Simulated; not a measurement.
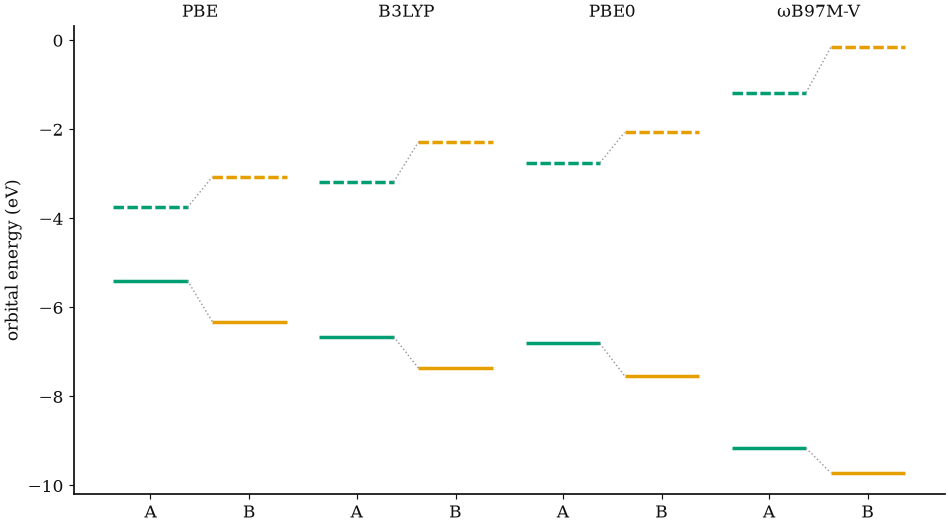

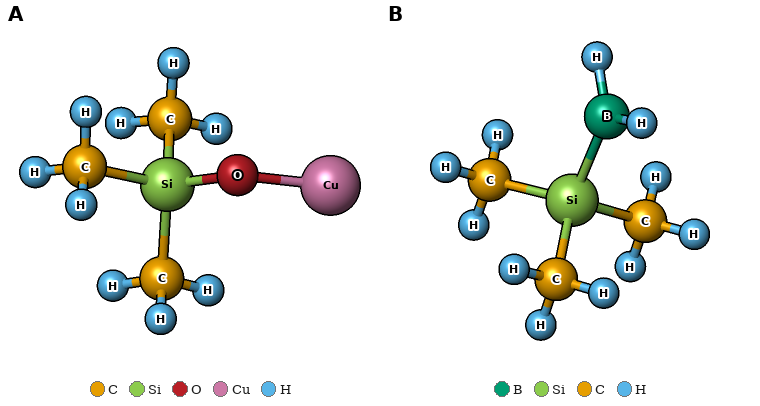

One change: A, C₃H₉CuOSi (SMILES C[Si](C)(C)[O][Cu]), becomes B, C₃H₁₁BSi (SMILES B[Si](C)(C)C). CuO (bound through O) on Si is replaced by BH₂. HOMO (solid) and LUMO (dashed) computed in def2-TZVPP at PBE0-D4/def2-TZVP geometries, both minima by their frequencies, gas phase.

> What does the change do to HOMO and LUMO?

PBE: the HOMO falls by 0.92 eV, the LUMO rises by 0.68 eV, and the separation goes from 1.65 to 3.24 eV. B3LYP: the HOMO falls by 0.71 eV, the LUMO rises by 0.90 eV, and the separation goes from 3.48 to 5.08 eV. PBE0: the HOMO falls by 0.73 eV, the LUMO rises by 0.68 eV, and the separation goes from 4.06 to 5.47 eV. ωB97M-V: the HOMO falls by 0.56 eV, the LUMO rises by 1.02 eV, and the separation goes from 7.98 to 9.55 eV.

> Do the functionals agree on the effect?

They agree on the direction for both levels; the HOMO shift lies between −0.92 and −0.56 eV and the LUMO shift between 0.68 and 1.02 eV, while the separations themselves differ by up to 6.3 eV between functionals.
